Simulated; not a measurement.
## NaI (model cell, started as CsCl type): a soft mode frozen in

Aim: this structure of NaI (model cell, started as CsCl type) is to be tested for unstable modes, and one is followed downhill.

Method: DFT PBEsol, scalar-relativistic, plane waves, PAW; PAW set soft_1.

The structure was built from a prototype and need not be the compound's stable phase.

### 1. The starting structure

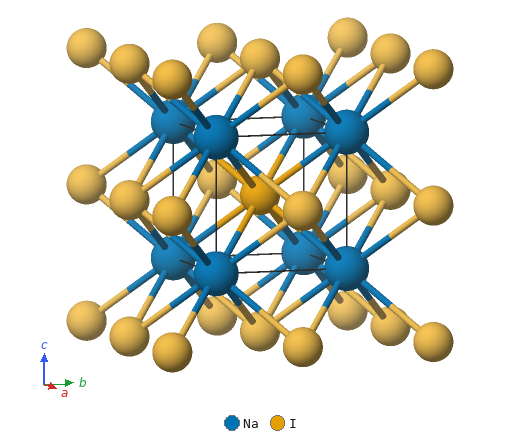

Start, viewed slightly off an axis; sodium blue, iodine orange. Some periodic images of atoms are drawn too.

### 2. Phonons on a q mesh

The cell comes from relaxations at this level that are not shown. Stability and thermal properties need the whole zone. Linear response on a 4×4×4 q mesh gives force constants as far as a supercell of that size would, and the tensors from the zone-centre run are typed in so that the long-range dipole term is interpolated apart.

Contents of input.yaml:

```yaml
crystal:
  lattice:
    - [3.987560272, 0.0, 0.0]
    - [0.0, 3.987560272, 0.0]
    - [0.0, 0.0, 3.987560272]
  atoms:
    - { symbol: Na, position: [0.0, 0.0, 0.0] }
    - { symbol: I, position: [0.5, 0.5, 0.5] }
kpoints:
  mp_grid: { grid: [12, 12, 12] }
hamiltonian:
  xc: pbesol
  pseudopotentials: { kind: paw, paw: { folder: soft_1 }, xc_functional: pbe }
scf:
  occupations: { method: fixed }
output:
  eigenvalues: true
phonons:
  method: dfpt
  qmesh: [4, 4, 4]
  temperatures: { t_max: 1000, t_step: 50 }
  qpath:
    path:
      - [[0.0, 0.0, 0.0], [0.0, 0.5, 0.0], [0.5, 0.5, 0.0], [0.0, 0.0, 0.0], [0.5, 0.5, 0.5], [0.0, 0.5, 0.0]]
      - [[0.5, 0.5, 0.5], [0.5, 0.5, 0.0]]
    npoints: 10
  non_analytic_term:
    high_frequency_dielectric_tensor: [[3.8371, 0.0, 0.0], [0.0, 3.8371, 0.0], [0.0, 0.0, 3.8371]]
    born_effective_charges:
      - { species: Na, tensor: [[1.3223, 0.0, 0.0], [0.0, 1.3223, 0.0], [0.0, 0.0, 1.3223]] }
      - { species: I, tensor: [[-1.3223, 0.0, 0.0], [0.0, -1.3223, 0.0], [0.0, 0.0, -1.3223]] }
    source: "zone-centre run at this cell"
```

On the command line:

```sh
dft run input.yaml --threads 4 --pin off --max-ram 10240MiB --backend cpu --events-out ev --progress --plain --runs-dir out
```

Numbers of over 12 decimals in the logs are rounded to 6 here.

Output:

```text
Engine: dft, x86_64-unknown-linux-gnu
Pseudopotentials: kind: paw
Pseudopotential: Na, paw, valence charge 9, recommended cutoff 420 eV (normal), soft_1/Na.paw
Pseudopotential: I, paw, valence charge 17, recommended cutoff 420 eV (normal), soft_1/I.paw
Functional definition: PBEsol
  exchange = pbesol_x
  correlation = pbesol_c
Crystal: 2 atoms, lattice volume = 63.405 Å³
Basis set: ecut = 420 eV, 1237 PW (Γ), exchange–correlation on 54×54×54 points (8 copies of the dense FFT grid, shifted against one another)
Bands: 17, of which v1, the nominal top of the filled ones, is band 13 counted from 1 (12 counted from 0)
Symmetry: 48 space group operations
k-points: 84 of 1728
Non-local potential: Na, projectors of the file, l = 0: 3, l = 1: 2, l = 2: 1
Non-local potential: I, projectors of the file, l = 0: 2, l = 1: 2, l = 2: 2, l = 3: 1
PAW form: soft (Blöchl's): semilocal exchange-correlation on the pseudo side does not see the compensation charge
PAW frozen core: Na, regenerated for the run's functional, and the local potential with it (the file was generated under x = pbe(κ = 0.804, μ = 0.219515), c = pbe(β = 0.066725))
PAW frozen core: I, regenerated for the run's functional, and the local potential with it (the file was generated under x = pbe(κ = 0.804, μ = 0.219515), c = pbe(β = 0.066725))
PAW one-centre angular grid: Na, 110 points (default); XC on 64 Gauss nodes
PAW one-centre angular grid: I, 590 points (default); XC on 64 Gauss nodes
Initial density: superposition of atomic densities (chi_scale 0.1, normalization cell, long waves kept (reshape's long-wave potential 0.00 eV rms))
Initial wavefunctions: pseudopotential atomic-orbital guess
Functional: x = pbesol(κ = 0.804, μ = 0.123457), c = pbesol(β = 0.046)
SCF iter   1: F=—  HF=-8911.645208 eV  |F-HF|=—  |Δ(HF+E_count)|=         —  Δρ=6.16e-2  dr2=2.36e0  ethr=3.10e-3  ⟨swp⟩=5.0  Hψ=6686  notcnv=0  defer=139
preconditioner: auto → Resta (q_TF=auto, 2.352 Å⁻¹)  ε∞=2.9  [insulator: Δε(μ)=0.848 eV  Ē_g=9.528 eV  n_scr=18 (ndim 8)  ℏωp=13.2 eV  f_vac=0.000  ε∞_Penn≈2.9]
SCF iter   2: F=—  HF=-8910.651625 eV  |F-HF|=—  |Δ(HF+E_count)|=   9.94e-1  Δρ=2.04e-2  dr2=3.60e-1  ethr=3.10e-3  ⟨swp⟩=3.0  Hψ=3702  notcnv=0  defer=135
SCF iter   3: F=—  HF=-8910.510460 eV  |F-HF|=—  |Δ(HF+E_count)|=   1.41e-1  Δρ=5.71e-3  dr2=2.67e-2  ethr=1.38e-3  ⟨swp⟩=3.0  Hψ=2406  notcnv=0  defer=149
SCF iter   4: F=—  HF=-8910.505893 eV  |F-HF|=—  |Δ(HF+E_count)|=   4.57e-3  Δρ=1.22e-3  dr2=1.10e-3  ethr=1.03e-4  ⟨swp⟩=3.9  Hψ=2842  notcnv=0  defer=155
SCF iter   5: F=—  HF=-8910.506146 eV  |F-HF|=—  |Δ(HF+E_count)|=   2.53e-4  Δρ=1.86e-4  dr2=1.54e-5  ethr=4.23e-6  ⟨swp⟩=2.0  Hψ=1951  notcnv=0  defer=157
SCF iter   6: F=—  HF=-8910.506174 eV  |F-HF|=—  |Δ(HF+E_count)|=   2.78e-5  Δρ=5.27e-5  dr2=1.44e-6  ethr=5.94e-8  ⟨swp⟩=2.0  Hψ=2520  notcnv=0  defer=157
SCF iter   7: F=—  HF=-8910.506175 eV  |F-HF|=—  |Δ(HF+E_count)|=   1.11e-6  Δρ=1.05e-5  dr2=9.47e-8  ethr=5.55e-9  ⟨swp⟩=2.0  Hψ=2520  notcnv=0  defer=139
SCF iter   8: F=—  HF=-8910.506175 eV  |F-HF|=—  |Δ(HF+E_count)|=   1.20e-7  Δρ=2.46e-6  dr2=6.73e-9  ethr=3.64e-10  ⟨swp⟩=3.0  Hψ=2184  notcnv=0  defer=139
SCF iter   9: F=—  HF=-8910.506175 eV  |F-HF|=—  |Δ(HF+E_count)|=   3.39e-9  Δρ=4.03e-7  dr2=9.90e-11  ethr=2.59e-11  ⟨swp⟩=2.0  Hψ=2029  notcnv=0  defer=139
SCF iter  10: F=-8910.506175 eV  HF=-8910.506175 eV  |F-HF|=1.82e-12  |Δ(HF+E_count)|=  1.38e-10  Δρ=5.77e-8  dr2=1.23e-12  ethr=1.00e-12  ⟨swp⟩=12.0  Hψ=9570  notcnv=0
SCF 1 converged in 10 iterations: F = -8910.506175 eV  dr2 = 1.23e-12
  greatest PAW one-centre occupation: 0.999 electrons in one spin orbital (limit 2), on the Na atom at site 0 (counted from 0), in its partial waves of l = 0
NSCF: frozen V_eff on 84 k-points
NSCF: frozen V_eff on 196 k-points
DFPT response loops at q = (0, 0, 0) (fractional): preconditioner auto → none (the input reference at scf.mixing.eps_inf says where Resta's filter doesn't serve); β = 0.50; Broyden in place of MSR1
NSCF: frozen V_eff on 1176 k-points
DFPT response loops at q = (0, 0, 0.25) (fractional): preconditioner auto → Resta (q_TF=auto, 2.352 Å⁻¹)  ε∞=5.1 (no band partly filled); β = 1.00, the filter's whole step (`scf.mixing.beta` (0.50) is not read by the response loops at its default; to damp them type it under 1.00, their step now; it binds the ground state too); Broyden in place of MSR1
NSCF: frozen V_eff on 686 k-points
DFPT response loops at q = (0, 0, -0.5) (fractional): mixed as the last ones told, above
NSCF: frozen V_eff on 2016 k-points
DFPT response loops at q = (0, 0.25, 0.25) (fractional): mixed as the last ones told, above
NSCF: frozen V_eff on 1176 k-points
DFPT response loops at q = (0, 0.25, -0.5) (fractional): mixed as the last ones told, above
NSCF: frozen V_eff on 686 k-points
DFPT response loops at q = (0, -0.5, -0.5) (fractional): mixed as the last ones told, above
NSCF: frozen V_eff on 1872 k-points
DFPT response loops at q = (0.25, 0.25, 0.25) (fractional): mixed as the last ones told, above
NSCF: frozen V_eff on 2016 k-points
DFPT response loops at q = (0.25, 0.25, -0.5) (fractional): mixed as the last ones told, above
NSCF: frozen V_eff on 1176 k-points
DFPT response loops at q = (0.25, -0.5, -0.5) (fractional): mixed as the last ones told, above
NSCF: frozen V_eff on 392 k-points
DFPT response loops at q = (-0.5, -0.5, -0.5) (fractional): preconditioner auto → none (the input reference at scf.mixing.eps_inf says where Resta's filter doesn't serve); β = 0.50; Broyden in place of MSR1
SCF converged after 10 iterations
Free energy (F): -8910.506175 eV
Harris-Foulkes:  -8910.506175 eV  (|F-HF|=1.82e-12)
Internal energy: -8910.506175 eV  (E = F + TS)
E sigma→0 (E₀):  -8910.506175 eV
Fermi energy:    4.584637 eV
--- Per-component energies (eV) ---
  E_band       = -595.533738
  E_kinetic    = 273.127190
  E_local      = -3541.901752  (includes V_loc(G=0)·N_el)
  E_nonlocal   = 396.969265
  E_hartree    = 1431.393258
  E_xc         = -143.888602
  E_vxc        = -158.385616  (∫ρ·V_xc dr)
  E_paw        = -4988.108080  (= ΣΔE_a)
  E_vpaw       = -428.126908  (= ΣTr[D̂ρ^β])
  E_aug_tail   = -0.002457  (compensation charges beyond the density's cutoff)
  E_ewald      = -2338.561825
  E_core_change = 0.466830  (= ΣΔE_core)
  E_smearing   = -0.000000  (= −TS)
  E_closure    = -0.000000  (closes the sum)
  Σ components = -8910.506175   (vs F -8910.506175, Δ=0.00e0)
--- Band table (eV; the first three rows and the last of 84) ---
  k-point 0: bands = [... 9 lower, -7.4416, 3.8779, 3.8779, 3.8779, 6.8517, 9.9997, 9.9997, 15.9532]
  k-point 1: bands = [... 9 lower, -7.4192, 3.5597, 3.8995, 3.8995, 7.0924, 10.0584, 10.2430, 15.3618]
  k-point 2: bands = [... 9 lower, -7.3567, 2.8826, 3.9599, 3.9599, 7.5657, 10.2334, 10.8848, 14.4774]
  k-point 83: bands = [... 9 lower, -6.4556, 2.3188, 2.3188, 2.3188, 8.6025, 8.6025, 8.6025, 11.2872]
--- Phonons (Γ-DFPT): 2 representative perturbations + reference (Σ response iterations 6) ---
  ASR residual: 9.678e-5 → 0.000e0 eV/Å²; symmetrization residual: 1.166e-6 eV/Å²
  ASR residual per site (eV/Å²): 8.65e-5 9.68e-5
  Γ frequencies (cm⁻¹): 0.00 0.00 0.00 53.18 53.18 53.18
--- Phonons (arbitrary-q DFPT): 10 irreducible q on the 4×4×4 mesh ---
  q = [0.0000, 0.0000, 0.0000] (star 1, of the zone-centre solve; hermiticity 1.15e-5, symmetrization 6.08e-10): -0.00 -0.00 0.00 53.18 53.18 53.18
  q = [0.0000, 0.0000, 0.2500] (star 6, 4 solved perturbations in 1848 linear systems a pass and spin channel, the states on 588 of 1728 k-point pairs; hermiticity 2.53e-6, symmetrization 1.51e-11): -18.70 -18.70 51.76 51.76 64.96 155.74
  q = [0.0000, 0.0000, -0.5000] (star 3, 4 solved perturbations in 1078 linear systems a pass and spin channel, the states on 343 of 1728 k-point pairs; hermiticity 3.23e-13, symmetrization 1.07e-11): -31.76 -31.76 52.53 52.53 87.44 165.77
  q = [0.0000, 0.2500, 0.2500] (star 12, 4 solved perturbations in 3108 linear systems a pass and spin channel, the states on 1008 of 1728 k-point pairs; hermiticity 3.79e-6, symmetrization 1.88e-12): -30.62 49.23 60.09 61.88 72.61 123.43
  q = [0.0000, 0.2500, -0.5000] (star 12, 6 solved perturbations on 588 of 1728 k-point pairs; hermiticity 4.09e-6, symmetrization 3.07e-13): -41.34 47.45 55.69 71.38 84.06 120.77
  q = [0.0000, -0.5000, -0.5000] (star 3, 4 solved perturbations in 1078 linear systems a pass and spin channel, the states on 343 of 1728 k-point pairs; hermiticity 1.49e-6, symmetrization 4.23e-12): -50.42 41.96 77.43 77.43 87.63 87.63
  q = [0.2500, 0.2500, 0.2500] (star 8, 2 solved perturbations on 936 of 1728 k-point pairs; hermiticity 3.76e-6, symmetrization 3.07e-12): 55.78 55.78 56.31 74.25 74.25 101.49
  q = [0.2500, 0.2500, -0.5000] (star 12, 4 solved perturbations in 3108 linear systems a pass and spin channel, the states on 1008 of 1728 k-point pairs; hermiticity 4.36e-6, symmetrization 3.16e-12): 48.31 50.22 69.39 77.59 79.48 104.01
  q = [0.2500, -0.5000, -0.5000] (star 6, 4 solved perturbations in 1848 linear systems a pass and spin channel, the states on 588 of 1728 k-point pairs; hermiticity 3.44e-6, symmetrization 5.38e-12): 40.89 73.99 73.99 76.28 92.37 92.37
  q = [-0.5000, -0.5000, -0.5000] (star 1, 2 solved perturbations on 196 of 1728 k-point pairs; hermiticity 2.51e-13, symmetrization 4.16e-11): 68.50 68.50 68.50 98.76 98.76 98.76
  sum rule: each row above includes the acoustic sum rule's correction from the zone centre's row sums; it moved no ω² by more than (1.01 cm⁻¹)²
  mesh force constants: q→R imaginary residual 2.22e-19; ASR residual 9.678e-5 → 0.000e0 eV/Å²; symmetrization residual 1.110e-15 eV/Å²
  interpolated dispersion: 63 rows × 6 modes
  density of states and harmonic sums: on the 16×16×16 q-mesh, interpolated from the force constants of a 4×4×4 supercell (with the dipole–dipole term of supplied tensors)
  largest difference from the sums on the solved wave vectors: F 5.80e-2 eV, S 6.96e-5 and C_V 1.22e-5 eV/K
  zero-point energy: 0.024078 eV/cell   skipped modes (ω ≤ 0): 111, of them read as no rigid motion or as one in doubt: 108 (6.145e-1 modes/cell left out, lowest -50.42 cm⁻¹)   left out of the sums: 1.03e-1 of the cell's modes: C_V's classical limit lies that fraction below 3 k_B per atom; for a crystal, a wire or a layer, F and S can be off by more, and a phonons.interpolated_qmesh denser along its periods is the remedy for the sampling
```

The job ended after 4.3 min (4 threads of AMD EPYC 7R13 (Zen 3), shared host; peak memory 2.4 GiB; 17 min of CPU time).

This step gave:

```
gap on the k-mesh                                       : 2.267 eV
volume per atom                                         : 31.70 Å³
sum-rule residual before enforcement                    : 9.68e-5 eV/Å²
lowest frequency on the path                            : -50.42 cm⁻¹
point group                                             : m-3m
highest frequency on the path or at a solved wavevector : 165.8 cm⁻¹
highest optical mode at the zone centre (no LO-TO term) : 53.18 cm⁻¹
lowest optical zone-centre mode                         : 53.18 cm⁻¹
lowest mode on the q mesh (acoustic modes at Γ apart)   : -50.42 cm⁻¹
```

Frequencies (cm⁻¹) solved at each irreducible wavevector; negative means imaginary. Frequencies by wavevector, by row:

| q in reciprocal lattice units | star | mode 1 | mode 2 | mode 3 | mode 4 | mode 5 | mode 6 |
| --- | --- | --- | --- | --- | --- | --- | --- |
| 0 0 0 | 1 | 0 | 0 | 0 | 53.2 | 53.2 | 53.2 |
| 0 0 0.25 | 6 | -18.7 | -18.7 | 51.8 | 51.8 | 65 | 155.7 |
| 0 0 -0.5 | 3 | -31.8 | -31.8 | 52.5 | 52.5 | 87.4 | 165.8 |
| 0 0.25 0.25 | 12 | -30.6 | 49.2 | 60.1 | 61.9 | 72.6 | 123.4 |
| 0 0.25 -0.5 | 12 | -41.3 | 47.5 | 55.7 | 71.4 | 84.1 | 120.8 |
| 0 -0.5 -0.5 | 3 | -50.4 | 42 | 77.4 | 77.4 | 87.6 | 87.6 |
| 0.25 0.25 0.25 | 8 | 55.8 | 55.8 | 56.3 | 74.2 | 74.2 | 101.5 |
| 0.25 0.25 -0.5 | 12 | 48.3 | 50.2 | 69.4 | 77.6 | 79.5 | 104 |
| 0.25 -0.5 -0.5 | 6 | 40.9 | 74 | 74 | 76.3 | 92.4 | 92.4 |
| -0.5 -0.5 -0.5 | 1 | 68.5 | 68.5 | 68.5 | 98.8 | 98.8 | 98.8 |

Interpolated from a 4×4×4 q mesh, with the LO-TO term (at Γ the limit along the path; where Γ stands inside the path, tables give the limit on arrival). Phonon branches along the path, in cm⁻¹:

| point | branch 1 | branch 2 | branch 3 | branch 4 | branch 5 | branch 6 |
| --- | --- | --- | --- | --- | --- | --- |
| Γ | 0 | 0 | 0 | 53 | 53 | 145 |
| X | -32 | -32 | 52 | 52 | 87 | 166 |
| M | -50 | 42 | 77 | 77 | 88 | 88 |
| Γ | 0 | 0 | 0 | 53 | 53 | 145 |
| R | 68 | 68 | 68 | 99 | 99 | 99 |
| X | -32 | -32 | 52 | 52 | 87 | 166 |
| jump to R | 68 | 68 | 68 | 99 | 99 | 99 |
| M | -50 | 42 | 77 | 77 | 88 | 88 |

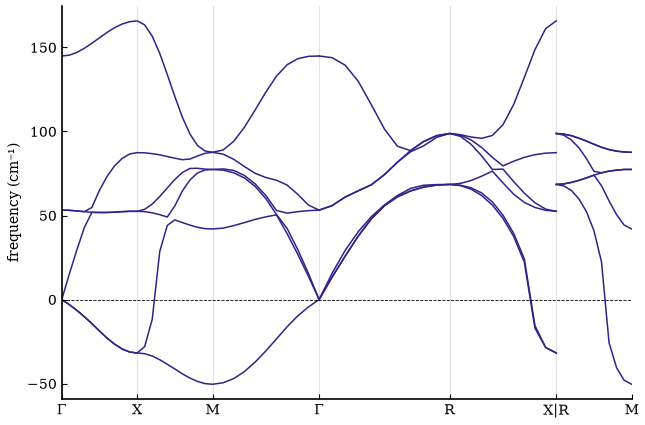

Phonon branches along the path.

Symmetry leaves 10 wavevectors to solve. The lowest mode among them, the acoustic zeros apart, lies at q = (0, -0.5, -0.5) and is imaginary, 50.4i cm⁻¹, so the energy falls along it.

### 3. The mode frozen in, largest atomic shift 0 Å

The mode followed lies at q = (0, 0.25, -0.5) with frequency 41.3i cm⁻¹, one of the unstable modes though not the softest. At small amplitude the distorted cell has space group no. 67 by a symmetry search on the positions. The undistorted cell that holds it gives the zero of energy on the same k mesh.

System of this step: NaI (model cell, started as CsCl type). It takes space group Pm-3m (No. 221, cubic). The conventional cell has a = 3.988 Å, b = 3.988 Å, c = 3.988 Å, α = 90.00°, β = 90.00°, γ = 90.00°. Nearest to Na lie 8 I at 3.45 Å. I has 8 Na at 3.45 Å nearest. Farther neighbours and most contacts between anions are not listed.

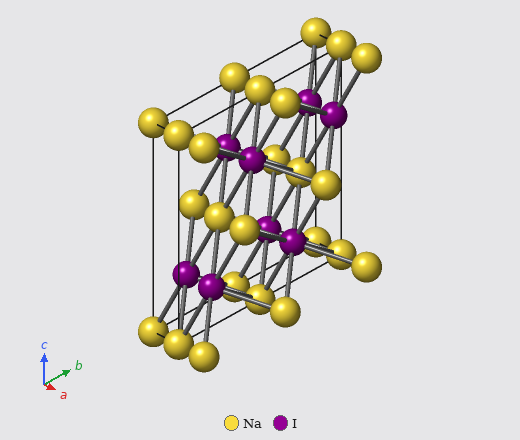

The cell of this step (sodium yellow, iodine purple). 2×1×1 cells are drawn. Some periodic images of atoms are drawn too.

Contents of input.yaml:

```yaml
crystal:
  lattice:
    - [-3.987560272, 0.0, 0.0]
    - [0.0, 0.0, -7.975120544]
    - [0.0, -7.975120544, -3.987560272]
  atoms:
    - { symbol: Na, position: [0.0, 0.75, 0.5] }
    - { symbol: Na, position: [0.0, 0.25, 0.5] }
    - { symbol: Na, position: [0.0, 0.5, 0.0] }
    - { symbol: Na, position: [0.0, 0.0, 0.0] }
    - { symbol: I, position: [0.5, 0.625, 0.25] }
    - { symbol: I, position: [0.5, 0.125, 0.25] }
    - { symbol: I, position: [0.5, 0.375, 0.75] }
    - { symbol: I, position: [0.5, 0.875, 0.75] }
kpoints:
  mp_grid: { grid: [6, 4, 4] }
hamiltonian:
  xc: pbesol
  pseudopotentials: { kind: paw, paw: { folder: soft_1 }, xc_functional: pbe }
scf:
  occupations: { method: gaussian, width: 0.02 }
output:
  forces: true
  stress: true
  eigenvalues: true
```

Output:

```text
[...]
Crystal: 8 atoms, lattice volume = 253.619 Å³
Basis set: ecut = 420 eV, 4963 PW (Γ), exchange–correlation on 54×108×120 points (8 copies of the dense FFT grid, shifted against one another)
Bands: 63, of which v1, the nominal top of the filled ones, is band 52 counted from 1 (51 counted from 0)
Symmetry: 32 space group operations
[...]
k-points: 28 of 96
[...]
k-point 0: bands = [... 48 lower, 4.2313, 4.2313, 4.4002, 4.4002, 6.8519, 8.6763, 8.6763, 9.1486, ... 5 higher]
  k-point 1: bands = [... 48 lower, 4.1751, 4.1751, 4.2793, 4.5292, 7.3210, 7.6356, 8.7499, 9.6134, ... 5 higher]
  k-point 2: bands = [... 48 lower, 4.0464, 4.2313, 4.2313, 4.5854, 7.2458, 8.0527, 8.0527, 9.1486, ... 5 higher]
  k-point 27: bands = [... 48 lower, 3.1119, 3.1119, 3.2828, 4.4001, 7.7585, 8.6764, 8.7933, 8.7933, ... 5 higher]
[key lines of the parts left out:]
SCF converged after 8 iterations
Free energy (F): -35642.021648 eV
Fermi energy:    5.718770 eV
P = ⅓ Tr σ = 0.0063 GPa (0.063 kbar)
```

Wall time 4.2 s (4 threads); peak memory 0.82 GiB; 15 s of CPU time.

This step gave:

| Item | Value |
| --- | --- |
| pressure | 0.006274 GPa |
| gap on the k-mesh | 2.266 eV |
| energy from the undistorted cell | 0 meV/atom |

At this level the gap is 2.27 eV on the k-mesh of the self-consistent run, which can miss the band edges.

### 4. The mode frozen in, largest atomic shift 0.6 Å

The atoms are moved along the unstable eigenvector, the largest shift by 0.6 Å, with the cell fixed.

input.yaml, the sections that differ from step 3:

```yaml
crystal:
  lattice:
    - [-3.987560272, 0.0, 0.0]
    - [0.0, 0.0, -7.975120544]
    - [0.0, -7.975120544, -3.987560272]
  atoms:
    - { symbol: Na, position: [0.0, 0.75, 0.5] }
    - { symbol: Na, position: [0.0, 0.25, 0.5] }
    - { symbol: Na, position: [0.0, 0.5, 0.0] }
    - { symbol: Na, position: [0.0, 0.0, 0.0] }
    - { symbol: I, position: [0.3495320549, 0.625, 0.25] }
    - { symbol: I, position: [0.6504679451, 0.125, 0.25] }
    - { symbol: I, position: [0.6504679451, 0.375, 0.75] }
    - { symbol: I, position: [0.3495320549, 0.875, 0.75] }
# kpoints, hamiltonian, scf, output: as in step 3
```

Output:

```text
[...]
Crystal: 8 atoms, lattice volume = 253.619 Å³
Basis set: ecut = 420 eV, 4963 PW (Γ), exchange–correlation on 54×108×120 points (8 copies of the dense FFT grid, shifted against one another)
Bands: 63, of which v1, the nominal top of the filled ones, is band 52 counted from 1 (51 counted from 0)
Symmetry: 8 space group operations
[...]
k-points: 28 of 96
[...]
k-point 0: bands = [... 48 lower, 3.9828, 4.1790, 4.2724, 4.3048, 6.9754, 8.7099, 8.7545, 9.1569, ... 5 higher]
  k-point 1: bands = [... 48 lower, 4.0154, 4.1660, 4.2271, 4.3247, 7.4524, 7.7041, 8.8362, 9.4117, ... 5 higher]
  k-point 2: bands = [... 48 lower, 4.0655, 4.1465, 4.1697, 4.3571, 7.3215, 8.1224, 8.2897, 8.9965, ... 5 higher]
  k-point 27: bands = [... 48 lower, 3.1063, 3.1811, 3.2278, 3.8795, 7.9657, 8.3494, 8.5941, 9.0019, ... 5 higher]
[key lines of the parts left out:]
SCF converged after 9 iterations
Free energy (F): -35642.231748 eV
Fermi energy:    5.666244 eV
P = ⅓ Tr σ = 0.7116 GPa (7.116 kbar)
```

Wall time 4.5 s (4 threads); peak memory 0.82 GiB.

This step gave:

```yaml
pressure: 0.7116 GPa
gap_on_the_k_mesh: 2.618 eV
energy_from_the_undistorted_cell: -26.26 meV/atom
```

The energy, extrapolated to zero smearing, is -26.26 meV/atom against the undistorted cell.

The run ends at a pressure of 0.71 GPa, with forces up to 0.11 eV/Å.

(Continued in part 2 of 2.)

[Logs are printed without paths, hosts, clocks, repeated set-up lines and the standing remarks that a program may print on its own settings, such as how far it seeks lower states.]

[Hosts, paths, dates, database ids (printed as entryN), source tags and the programs' standing remarks are cut or masked in the printed files.]
